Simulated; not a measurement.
## Single-point calculation of Sm$_{2}$SeO$_{2}$ (part 1 of 2)

The run: single-point calculation of Sm$_{2}$SeO$_{2}$ (P-3m1, 5 atoms in the cell). Method and program: DFT LDA+U, scalar-relativistic, plane waves, PAW, Ueff = 8 eV on Sm atom 1 f; Ueff = 8 eV on Sm atom 2 f.

The structure was built on a prototype by a generator; it need not be a known phase. The run did not end well. It belongs to a series of runs on one base structure; here: ferromagnetic start, free, default search. Figures and captions count atoms from 1; the log counts them from 0 in places.

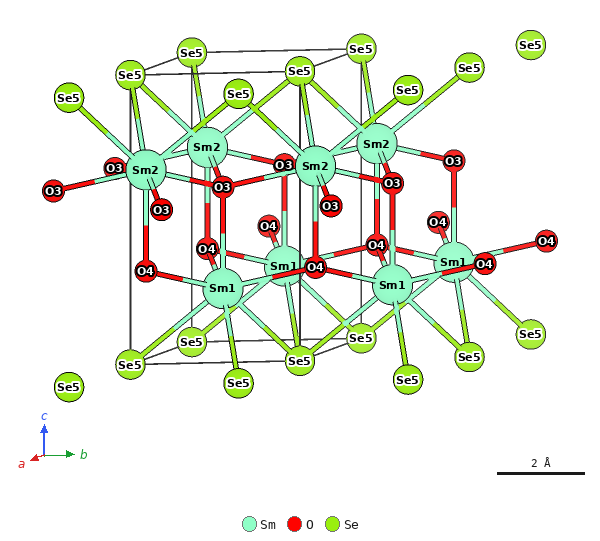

*The input geometry (ball-and-stick view of the cell of the calculation, repeated 2 × 2 × 1, seen slightly off an axis; bonded neighbours outside the cell are drawn too; atoms are numbered from 1 in the order of the input).*

**Input file**
```yaml
crystal:
  lattice:
    - [3.96281703, 0.0, 0.0]
    - [-1.98140852, 3.43190022, 0.0]
    - [0.0, 0.0, 6.749636]
  atoms:
    - { symbol: Sm, position: [0.3333333333, 0.6666666667, 0.28], spin: 5.0 }
    - { symbol: Sm, position: [0.6666666667, 0.3333333333, 0.72], spin: 5.0 }
    - { symbol: O, position: [0.3333333333, 0.6666666667, 0.63] }
    - { symbol: O, position: [0.6666666667, 0.3333333333, 0.37] }
    - { symbol: Se, position: [0.0, 0.0, 0.0] }
basis:
  ecutwfc: 420
  ecutrho_ratio: 4
kpoints:
  mp_grid: { grid: [6, 6, 3] }
hamiltonian:
  xc: lda
  hubbard:
    sites: [{ site: 0, l: f, u_eff: 8.0 }, { site: 1, l: f, u_eff: 8.0 }]
    double_counting: amf
scf:
  occupations: { method: gaussian, width: 0.05 }
output:
  forces: true
  stress: true
  eigenvalues: true
  populations: true
  hubbard: { sites: [{ site: 0, l: f }, { site: 1, l: f }] }
magnetization:
  spin_polarized: true
```

Command:
```bash
dft run input.yaml --threads 4 --pin off --max-ram 6144MiB --backend cpu --events-out ev --progress --plain --runs-dir out
```

**Log**
```
Sm: projections on atomic orbitals take those of the free atom [Kr 4d10] 4f6 5s2 5p6 5d0 6s2, of charge +0.00 (hamiltonian.pseudopotentials.projection_atoms); the dataset's partial waves leave at most 1.0e-3 of an orbital's norm unspanned inside its sphere
O: projections on atomic orbitals take those of the free atom [He] 2s2 2p4, of charge +0.00 (hamiltonian.pseudopotentials.projection_atoms); the dataset's partial waves leave at most 1.9e-8 of an orbital's norm unspanned inside its sphere
Se: projections on atomic orbitals take those of the free atom [Ar] 3d10 4s2 4p4, of charge +0.00 (hamiltonian.pseudopotentials.projection_atoms); the dataset's partial waves leave at most 2.3e-6 of an orbital's norm unspanned inside its sphere
band count auto-derived: 44, from the close of a first SCF at 42 (N_el = 60.0; filled up to band 30; 42 by the electrons, moments and atoms)
Engine: dft, aarch64-unknown-linux-gnu
Pseudopotentials: kind: paw
Pseudopotential: Sm, paw, valence charge 16, recommended cutoff 420 eV (normal), Sm.paw
Pseudopotential: O, paw, valence charge 6, recommended cutoff 420 eV (normal), O.paw
Pseudopotential: Se, paw, valence charge 16, recommended cutoff 420 eV (normal), Se.paw
Functional definition: SPW92
  exchange = slater_x
  correlation = pw_c
Crystal: 5 atoms, lattice volume = 91.795 Å³
Basis set: ecut = 420 eV, 1811 PW (Γ)
Bands: 42, of which v1, the nominal top of the filled ones, is band 30 counted from 1 (29 counted from 0)
Symmetry: 12 space group operations
Space group: P-3m1 (ITA 164), of the structure as read, at distance tolerance 4.5e-5 Å
Magnetic group: BNS 164.85 (UNI 1315), of the structure as read, at distance tolerance 4.5e-5 Å
k-points: 17 of 108
Non-local potential: Sm, projectors of the file, l = 0: 3, l = 1: 2, l = 2: 2, l = 3: 3
Non-local potential: O, projectors of the file, l = 0: 2, l = 1: 2, l = 2: 1
Non-local potential: Se, projectors of the file, l = 0: 2, l = 1: 2, l = 2: 3, l = 3: 1
PAW form: soft (Blöchl's): semilocal exchange-correlation on the pseudo side does not see the compensation charge
PAW frozen core: Sm, regenerated for the run's functional, and the local potential with it (the file was generated under x = pbe(κ = 0.804, μ = 0.2195149727645171), c = pbe(β = 0.06672455060314922))
PAW frozen core: O, regenerated for the run's functional, and the local potential with it (the file was generated under x = pbe(κ = 0.804, μ = 0.2195149727645171), c = pbe(β = 0.06672455060314922))
PAW frozen core: Se, regenerated for the run's functional, and the local potential with it (the file was generated under x = pbe(κ = 0.804, μ = 0.2195149727645171), c = pbe(β = 0.06672455060314922))
PAW one-centre angular grid: Sm, 590 points (default); XC on 64 Gauss nodes
PAW one-centre angular grid: O, 110 points (default); XC on 64 Gauss nodes
PAW one-centre angular grid: Se, 590 points (default); XC on 64 Gauss nodes
Initial density: superposition of atomic densities (chi_scale 0.1, normalization cell, long waves kept (reshape's long-wave potential 0.20 eV rms))
Starting moments: Σ|m| = 10 μB on 2 of 5 sites
Initial wavefunctions: pseudopotential atomic-orbital guess
Functional: x = slater, c = lda
SCF iter   1: F=—  HF=-22605.743963 eV  |F-HF|=—  |Δ(HF+E_count)|=         —  Δρ=4.24e-1 (↑4.24e-1 ↓1.35e-1)  dr2=1.78e2  dr2_m=4.85e1  M=11.448 μB ∫|m|=12.412 μB  β_m=1.00  ethr=3.10e-3  ⟨swp⟩=6.0  Hψ=5303  notcnv=0
preconditioner: auto → Kerker (q_TF=auto, 2.542 Å⁻¹)  [metal: Δε(μ)=0.010 eV  Ē_g=9.108 eV  σ=0.050 eV  W_gap=0.11  n_scr=22 (ndim 8)  ℏωp=26.3 eV  f_vac=0.000  D(μ)=11.62/eV (n_scr^D=148)]
spin=Collinear: Kerker preconditioning applied to the charge; magnetization (m = ρ↑ − ρ↓) channel mixes plain (no charge-response kernel on spin).
SCF iter   2: F=—  HF=-22607.037085 eV  |F-HF|=—  |Δ(HF+E_count)|=    1.29e0  Δρ=2.38e-1 (↑2.38e-1 ↓9.64e-2)  dr2=8.57e1  dr2_m=4.79e0  M=7.836 μB ∫|m|=8.023 μB  β_m=0.30  ethr=3.10e-3  ⟨swp⟩=7.2  Hψ=4723  notcnv=0  defer=129
SCF iter   3: F=—  HF=-22598.551013 eV  |F-HF|=—  |Δ(HF+E_count)|=    8.49e0  Δρ=8.00e-2 (↑4.25e-2 ↓8.00e-2)  dr2=4.40e0  dr2_m=2.19e0  M=10.000 μB ∫|m|=10.376 μB  β_m=1.00  ethr=3.10e-3  ⟨swp⟩=4.3  Hψ=3803  notcnv=0  defer=44
SCF iter   4: F=—  HF=-22599.839323 eV  |F-HF|=—  |Δ(HF+E_count)|=    1.29e0  Δρ=2.67e-2 (↑2.42e-2 ↓2.67e-2)  dr2=1.83e0  dr2_m=1.58e-2  M=10.000 μB ∫|m|=10.292 μB  β_m=1.00  ethr=3.10e-3  ⟨swp⟩=3.1  Hψ=2680  notcnv=0  defer=63
SCF iter   5: F=—  HF=-22602.857147 eV  |F-HF|=—  |Δ(HF+E_count)|=    3.02e0  Δρ=6.06e-2 (↑6.06e-2 ↓1.94e-2)  dr2=5.59e0  dr2_m=4.82e-1  M=10.001 μB ∫|m|=11.226 μB  β_m=1.00  ethr=3.05e-3  ⟨swp⟩=3.4  Hψ=2948  notcnv=0  defer=63
SCF iter   6: F=—  HF=-22603.792933 eV  |F-HF|=—  |Δ(HF+E_count)|=   9.36e-1  Δρ=1.03e-2 (↑1.03e-2 ↓8.59e-3)  dr2=1.33e-1  dr2_m=5.81e-2  M=10.000 μB ∫|m|=10.430 μB  β_m=0.30  ethr=3.05e-3  ⟨swp⟩=3.3  Hψ=2811  notcnv=0  defer=67
SCF iter   7: F=—  HF=-22604.581327 eV  |F-HF|=—  |Δ(HF+E_count)|=   7.88e-1  Δρ=1.58e-2 (↑1.58e-2 ↓5.87e-3)  dr2=4.11e-1  dr2_m=4.86e-2  M=10.000 μB ∫|m|=10.262 μB  β_m=0.30  ethr=2.22e-4  ⟨swp⟩=3.6  Hψ=2663  notcnv=0  defer=66
Mixer restart at iter 7: flushing history
spin-set hold released at iteration 7 (site moments contracting): the magnetisation degrees of freedom join the quasi-Newton model from the next iteration; the mixer history was flushed
SCF iter   8: F=—  HF=-22604.929861 eV  |F-HF|=—  |Δ(HF+E_count)|=   3.49e-1  Δρ=8.67e-3 (↑8.67e-3 ↓4.83e-3)  dr2=1.30e-1  dr2_m=2.57e-2  M=10.000 μB ∫|m|=10.237 μB  β_m=0.62  ethr=2.22e-4  ⟨swp⟩=3.3  Hψ=2767  notcnv=0  defer=61
SCF iter   9: F=—  HF=-22605.349173 eV  |F-HF|=—  |Δ(HF+E_count)|=   4.19e-1  Δρ=9.92e-3 (↑9.92e-3 ↓3.49e-3)  dr2=1.91e-1  dr2_m=1.10e-2  M=10.000 μB ∫|m|=10.098 μB  β_m=0.53  ethr=2.17e-4  ⟨swp⟩=4.3  Hψ=3129  notcnv=0  defer=61
SCF iter  10: F=—  HF=-22605.320396 eV  |F-HF|=—  |Δ(HF+E_count)|=   2.88e-2  Δρ=2.41e-3 (↑2.41e-3 ↓1.79e-3)  dr2=2.42e-2  dr2_m=2.55e-3  M=10.000 μB ∫|m|=10.084 μB  β_m=0.76  ethr=2.17e-4  ⟨swp⟩=3.4  Hψ=2855  notcnv=0  defer=61
SCF iter  11: F=—  HF=-22605.336724 eV  |F-HF|=—  |Δ(HF+E_count)|=   1.63e-2  Δρ=2.18e-3 (↑2.18e-3 ↓5.94e-4)  dr2=5.37e-3  dr2_m=1.40e-3  M=10.000 μB ∫|m|=10.035 μB  β_m=0.88  ethr=4.03e-5  ⟨swp⟩=3.8  Hψ=2914  notcnv=0  defer=64
SCF iter  12: F=—  HF=-22605.344506 eV  |F-HF|=—  |Δ(HF+E_count)|=   7.78e-3  Δρ=1.29e-3 (↑1.29e-3 ↓5.05e-4)  dr2=2.64e-3  dr2_m=3.55e-4  M=10.000 μB ∫|m|=10.035 μB  β_m=0.94  ethr=8.95e-6  ⟨swp⟩=2.3  Hψ=2481  notcnv=0  defer=61
SCF iter  13: F=—  HF=-22605.357640 eV  |F-HF|=—  |Δ(HF+E_count)|=   1.31e-2  Δρ=8.28e-4 (↑8.28e-4 ↓8.27e-4)  dr2=1.38e-3  dr2_m=1.74e-4  M=10.000 μB ∫|m|=10.031 μB  β_m=0.97  ethr=4.40e-6  ⟨swp⟩=2.8  Hψ=2860  notcnv=0  defer=61
SCF iter  14: F=—  HF=-22605.367958 eV  |F-HF|=—  |Δ(HF+E_count)|=   1.03e-2  Δρ=7.25e-4 (↑7.25e-4 ↓2.98e-4)  dr2=1.29e-3  dr2_m=6.15e-5  M=10.000 μB ∫|m|=10.026 μB  β_m=0.99  ethr=2.30e-6  ⟨swp⟩=2.6  Hψ=2967  notcnv=0  defer=62
SCF iter  15: F=—  HF=-22605.375034 eV  |F-HF|=—  |Δ(HF+E_count)|=   7.08e-3  Δρ=3.96e-4 (↑3.96e-4 ↓2.53e-4)  dr2=6.38e-4  dr2_m=2.58e-5  M=10.000 μB ∫|m|=10.025 μB  β_m=0.74  ethr=2.15e-6  ⟨swp⟩=2.6  Hψ=2799  notcnv=0  defer=62
SCF iter  16: F=—  HF=-22605.381726 eV  |F-HF|=—  |Δ(HF+E_count)|=   6.69e-3  Δρ=3.46e-4 (↑3.46e-4 ↓9.12e-5)  dr2=2.00e-4  dr2_m=1.94e-5  M=10.000 μB ∫|m|=10.021 μB  β_m=0.93  ethr=1.06e-6  ⟨swp⟩=2.4  Hψ=2627  notcnv=0  defer=62
SCF iter  17: F=—  HF=-22605.388412 eV  |F-HF|=—  |Δ(HF+E_count)|=   6.69e-3  Δρ=3.04e-4 (↑3.04e-4 ↓7.08e-5)  dr2=7.45e-5  dr2_m=1.63e-5  M=10.000 μB ∫|m|=10.015 μB  β_m=1.00  ethr=3.34e-7  ⟨swp⟩=2.8  Hψ=2939  notcnv=0  defer=62
SCF iter  18: F=—  HF=-22605.390131 eV  |F-HF|=—  |Δ(HF+E_count)|=   1.72e-3  Δρ=1.94e-4 (↑1.94e-4 ↓7.12e-5)  dr2=2.60e-5  dr2_m=7.17e-6  M=10.000 μB ∫|m|=10.016 μB  β_m=0.59  ethr=1.24e-7  ⟨swp⟩=2.2  Hψ=2465  notcnv=0  defer=62
SCF iter  19: F=—  HF=-22605.393079 eV  |F-HF|=—  |Δ(HF+E_count)|=   2.95e-3  Δρ=3.69e-4 (↑3.69e-4 ↓4.47e-5)  dr2=6.27e-5  dr2_m=3.08e-5  M=10.000 μB ∫|m|=10.019 μB  β_m=1.00  ethr=4.34e-8  ⟨swp⟩=3.4  Hψ=2853  notcnv=0  defer=62
SCF iter  20: F=—  HF=-22605.398068 eV  |F-HF|=—  |Δ(HF+E_count)|=   4.99e-3  Δρ=3.71e-4 (↑3.71e-4 ↓1.31e-4)  dr2=2.06e-4  dr2_m=1.80e-5  M=10.000 μB ∫|m|=10.016 μB  β_m=0.64  ethr=4.34e-8  ⟨swp⟩=2.5  Hψ=2665  notcnv=0  defer=62
SCF iter  21: F=—  HF=-22605.400823 eV  |F-HF|=—  |Δ(HF+E_count)|=   2.75e-3  Δρ=3.73e-4 (↑3.73e-4 ↓2.60e-4)  dr2=1.07e-4  dr2_m=5.19e-5  M=10.000 μB ∫|m|=10.019 μB  β_m=0.24  ethr=4.34e-8  ⟨swp⟩=4.1  Hψ=3833  notcnv=0  defer=62
SCF iter  22: F=—  HF=-22605.407575 eV  |F-HF|=—  |Δ(HF+E_count)|=   6.75e-3  Δρ=2.99e-4 (↑2.99e-4 ↓1.02e-4)  dr2=9.42e-5  dr2_m=2.43e-5  M=10.000 μB ∫|m|=10.017 μB  β_m=1.00  ethr=4.34e-8  ⟨swp⟩=4.0  Hψ=3417  notcnv=0  defer=62
SCF iter  23: F=—  HF=-22605.412260 eV  |F-HF|=—  |Δ(HF+E_count)|=   4.69e-3  Δρ=1.98e-4 (↑1.98e-4 ↓1.18e-4)  dr2=3.85e-5  dr2_m=6.76e-6  M=10.000 μB ∫|m|=10.016 μB  β_m=0.14  ethr=4.34e-8  ⟨swp⟩=3.6  Hψ=3148  notcnv=0  defer=62
SCF iter  24: F=—  HF=-22605.417633 eV  |F-HF|=—  |Δ(HF+E_count)|=   5.37e-3  Δρ=2.28e-4 (↑2.28e-4 ↓9.37e-5)  dr2=3.41e-5  dr2_m=1.37e-5  M=10.000 μB ∫|m|=10.016 μB  β_m=0.56  ethr=4.34e-8  ⟨swp⟩=3.1  Hψ=2709  notcnv=0  defer=62
SCF iter  25: F=—  HF=-22605.425800 eV  |F-HF|=—  |Δ(HF+E_count)|=   8.17e-3  Δρ=8.36e-4 (↑8.36e-4 ↓7.97e-5)  dr2=3.64e-4  dr2_m=1.64e-4  M=10.000 μB ∫|m|=10.012 μB  β_m=0.06  ethr=4.34e-8  ⟨swp⟩=4.7  Hψ=4487  notcnv=0  defer=62  recentre
SCF iter  26: F=—  HF=-22605.422454 eV  |F-HF|=—  |Δ(HF+E_count)|=   3.35e-3  Δρ=2.34e-4 (↑2.34e-4 ↓1.92e-4)  dr2=7.18e-5  dr2_m=2.01e-5  M=10.000 μB ∫|m|=10.019 μB  β_m=0.49  ethr=4.34e-8  ⟨swp⟩=3.4  Hψ=3348  notcnv=0  defer=62
SCF iter  27: F=—  HF=-22605.429016 eV  |F-HF|=—  |Δ(HF+E_count)|=   6.56e-3  Δρ=5.31e-4 (↑5.31e-4 ↓1.14e-4)  dr2=7.90e-5  dr2_m=7.67e-5  M=10.000 μB ∫|m|=10.012 μB  β_m=0.75  ethr=4.34e-8  ⟨swp⟩=3.7  Hψ=3222  notcnv=0  defer=62  recentre
SCF iter  28: F=—  HF=-22605.433022 eV  |F-HF|=—  |Δ(HF+E_count)|=   4.01e-3  Δρ=2.27e-4 (↑2.27e-4 ↓1.14e-4)  dr2=2.75e-5  dr2_m=1.62e-5  M=10.000 μB ∫|m|=10.017 μB  β_m=0.60  ethr=4.34e-8  ⟨swp⟩=3.8  Hψ=3091  notcnv=0  defer=62
SCF iter  29: F=—  HF=-22605.442960 eV  |F-HF|=—  |Δ(HF+E_count)|=   9.94e-3  Δρ=5.35e-4 (↑5.35e-4 ↓1.18e-4)  dr2=3.25e-4  dr2_m=4.27e-5  M=10.000 μB ∫|m|=10.016 μB  β_m=0.22  ethr=4.34e-8  ⟨swp⟩=3.5  Hψ=3684  notcnv=0  defer=62
SCF iter  30: F=—  HF=-22605.446596 eV  |F-HF|=—  |Δ(HF+E_count)|=   3.64e-3  Δρ=8.39e-4 (↑8.39e-4 ↓1.28e-4)  dr2=6.36e-4  dr2_m=1.37e-4  M=10.000 μB ∫|m|=10.015 μB  β_m=0.66  ethr=4.34e-8  ⟨swp⟩=4.7  Hψ=4516  notcnv=0  defer=62  recentre
SCF iter  31: F=—  HF=-22605.433631 eV  |F-HF|=—  |Δ(HF+E_count)|=   1.30e-2  Δρ=1.06e-3 (↑1.06e-3 ↓1.03e-4)  dr2=1.03e-3  dr2_m=2.23e-4  M=10.000 μB ∫|m|=10.031 μB  β_m=0.49  ethr=4.34e-8  ⟨swp⟩=4.5  Hψ=4395  notcnv=0  defer=62
SCF iter  32: F=—  HF=-22605.446411 eV  |F-HF|=—  |Δ(HF+E_count)|=   1.28e-2  Δρ=4.05e-4 (↑4.05e-4 ↓9.02e-5)  dr2=3.24e-4  dr2_m=3.48e-5  M=10.000 μB ∫|m|=10.028 μB  β_m=0.55  ethr=4.34e-8  ⟨swp⟩=3.5  Hψ=3559  notcnv=0  defer=62
SCF iter  33: F=—  HF=-22605.450021 eV  |F-HF|=—  |Δ(HF+E_count)|=   3.61e-3  Δρ=1.99e-4 (↑1.99e-4 ↓9.59e-5)  dr2=2.72e-4  dr2_m=6.53e-6  M=10.000 μB ∫|m|=10.027 μB  β_m=0.04  ethr=4.34e-8  ⟨swp⟩=3.3  Hψ=2774  notcnv=0  defer=62
SCF iter  34: F=—  HF=-22605.451753 eV  |F-HF|=—  |Δ(HF+E_count)|=   1.73e-3  Δρ=2.23e-4 (↑2.23e-4 ↓1.52e-4)  dr2=3.52e-4  dr2_m=5.64e-6  M=10.000 μB ∫|m|=10.027 μB  β_m=0.25  ethr=4.34e-8  ⟨swp⟩=3.0  Hψ=2555  notcnv=0  defer=62
SCF iter  35: F=—  HF=-22605.442139 eV  |F-HF|=—  |Δ(HF+E_count)|=   9.61e-3  Δρ=1.59e-3 (↑1.59e-3 ↓1.29e-4)  dr2=1.78e-3  dr2_m=5.39e-4  M=10.000 μB ∫|m|=10.013 μB  β_m=0.32  ethr=4.34e-8  ⟨swp⟩=5.1  Hψ=4769  notcnv=0  defer=62  recentre
SCF iter  36: F=—  HF=-22605.449763 eV  |F-HF|=—  |Δ(HF+E_count)|=   7.62e-3  Δρ=4.22e-4 (↑4.22e-4 ↓8.19e-5)  dr2=3.33e-4  dr2_m=3.34e-5  M=10.000 μB ∫|m|=10.029 μB  β_m=0.30  ethr=4.34e-8  ⟨swp⟩=3.6  Hψ=3754  notcnv=0  defer=62
SCF iter  37: F=—  HF=-22605.447519 eV  |F-HF|=—  |Δ(HF+E_count)|=   2.24e-3  Δρ=4.42e-4 (↑4.42e-4 ↓5.09e-5)  dr2=1.29e-4  dr2_m=4.61e-5  M=10.000 μB ∫|m|=10.027 μB  β_m=0.65  ethr=4.34e-8  ⟨swp⟩=3.0  Hψ=2573  notcnv=0  defer=62
SCF iter  38: F=—  HF=-22605.450897 eV  |F-HF|=—  |Δ(HF+E_count)|=   3.38e-3  Δρ=2.62e-4 (↑2.62e-4 ↓2.51e-5)  dr2=5.73e-5  dr2_m=1.44e-5  M=10.000 μB ∫|m|=10.025 μB  β_m=0.82  ethr=4.34e-8  ⟨swp⟩=3.6  Hψ=2925  notcnv=0  defer=62
SCF iter  39: F=—  HF=-22605.450429 eV  |F-HF|=—  |Δ(HF+E_count)|=   4.68e-4  Δρ=3.71e-4 (↑3.71e-4 ↓1.74e-5)  dr2=9.31e-5  dr2_m=3.00e-5  M=10.000 μB ∫|m|=10.027 μB  β_m=0.07  ethr=4.34e-8  ⟨swp⟩=2.3  Hψ=2288  notcnv=0  defer=62
SCF iter  40: F=—  HF=-22605.451752 eV  |F-HF|=—  |Δ(HF+E_count)|=   1.32e-3  Δρ=2.18e-4 (↑2.18e-4 ↓4.57e-5)  dr2=2.02e-5  dr2_m=1.30e-5  M=10.000 μB ∫|m|=10.025 μB  β_m=0.13  ethr=4.34e-8  ⟨swp⟩=2.6  Hψ=2101  notcnv=0  defer=62
SCF iter  41: F=—  HF=-22605.453129 eV  |F-HF|=—  |Δ(HF+E_count)|=   1.38e-3  Δρ=1.65e-4 (↑1.65e-4 ↓4.56e-5)  dr2=1.41e-5  dr2_m=6.64e-6  M=10.000 μB ∫|m|=10.026 μB  β_m=0.32  ethr=3.37e-8  ⟨swp⟩=3.8  Hψ=2928  notcnv=0  defer=62
SCF iter  42: F=—  HF=-22605.453165 eV  |F-HF|=—  |Δ(HF+E_count)|=   3.53e-5  Δρ=1.45e-4 (↑1.45e-4 ↓1.86e-5)  dr2=1.12e-5  dr2_m=4.47e-6  M=10.000 μB ∫|m|=10.025 μB  β_m=0.31  ethr=2.35e-8  ⟨swp⟩=2.3  Hψ=2378  notcnv=0  defer=62
SCF iter  43: F=—  HF=-22605.454791 eV  |F-HF|=—  |Δ(HF+E_count)|=   1.63e-3  Δρ=8.51e-5 (↑8.51e-5 ↓5.42e-5)  dr2=5.09e-6  dr2_m=2.52e-6  M=10.000 μB ∫|m|=10.025 μB  β_m=0.63  ethr=1.87e-8  ⟨swp⟩=3.6  Hψ=2883  notcnv=0  defer=62
SCF iter  44: F=—  HF=-22605.456503 eV  |F-HF|=—  |Δ(HF+E_count)|=   1.71e-3  Δρ=6.00e-5 (↑6.00e-5 ↓4.92e-5)  dr2=5.58e-6  dr2_m=1.35e-6  M=10.000 μB ∫|m|=10.027 μB  β_m=0.60  ethr=8.48e-9  ⟨swp⟩=4.4  Hψ=4000  notcnv=0  defer=62
SCF iter  45: F=—  HF=-22605.457330 eV  |F-HF|=—  |Δ(HF+E_count)|=   8.27e-4  Δρ=1.84e-4 (↑1.84e-4 ↓4.29e-5)  dr2=3.22e-5  dr2_m=7.97e-6  M=10.000 μB ∫|m|=10.027 μB  β_m=0.96  ethr=8.48e-9  ⟨swp⟩=4.2  Hψ=3737  notcnv=0  defer=62  recentre
SCF iter  46: F=—  HF=-22605.456789 eV  |F-HF|=—  |Δ(HF+E_count)|=   5.41e-4  Δρ=1.54e-4 (↑1.54e-4 ↓1.66e-5)  dr2=1.90e-5  dr2_m=4.68e-6  M=10.000 μB ∫|m|=10.029 μB  β_m=0.45  ethr=8.48e-9  ⟨swp⟩=3.8  Hψ=3269  notcnv=0  defer=62
SCF iter  47: F=—  HF=-22605.457353 eV  |F-HF|=—  |Δ(HF+E_count)|=   5.64e-4  Δρ=9.48e-5 (↑9.48e-5 ↓1.43e-5)  dr2=7.04e-6  dr2_m=1.74e-6  M=10.000 μB ∫|m|=10.030 μB  β_m=0.88  ethr=8.48e-9  ⟨swp⟩=3.3  Hψ=3004  notcnv=0  defer=62
SCF iter  48: F=—  HF=-22605.457527 eV  |F-HF|=—  |Δ(HF+E_count)|=   1.74e-4  Δρ=1.57e-4 (↑1.57e-4 ↓9.08e-6)  dr2=2.37e-5  dr2_m=5.24e-6  M=10.000 μB ∫|m|=10.028 μB  β_m=0.63  ethr=8.48e-9  ⟨swp⟩=4.1  Hψ=3461  notcnv=0  defer=62
SCF iter  49: F=—  HF=-22605.457628 eV  |F-HF|=—  |Δ(HF+E_count)|=   1.01e-4  Δρ=3.50e-5 (↑3.50e-5 ↓9.09e-6)  dr2=1.75e-6  dr2_m=3.25e-7  M=10.000 μB ∫|m|=10.029 μB  β_m=0.64  ethr=8.48e-9  ⟨swp⟩=2.8  Hψ=2506  notcnv=0  defer=62
SCF iter  50: F=—  HF=-22605.457627 eV  |F-HF|=—  |Δ(HF+E_count)|=   2.92e-7  Δρ=3.86e-5 (↑3.86e-5 ↓6.39e-6)  dr2=1.08e-6  dr2_m=3.44e-7  M=10.000 μB ∫|m|=10.030 μB  β_m=0.82  ethr=2.91e-9  ⟨swp⟩=3.0  Hψ=2141  notcnv=0  defer=62
```

Run time: the run behind this (5 atoms in its input) was stopped at its time limit after 1.8 min of wall time on 4 threads of Arm Neoverse V1, with a peak memory of 1.1 GiB. The host was shared with other jobs. The program was a development build.
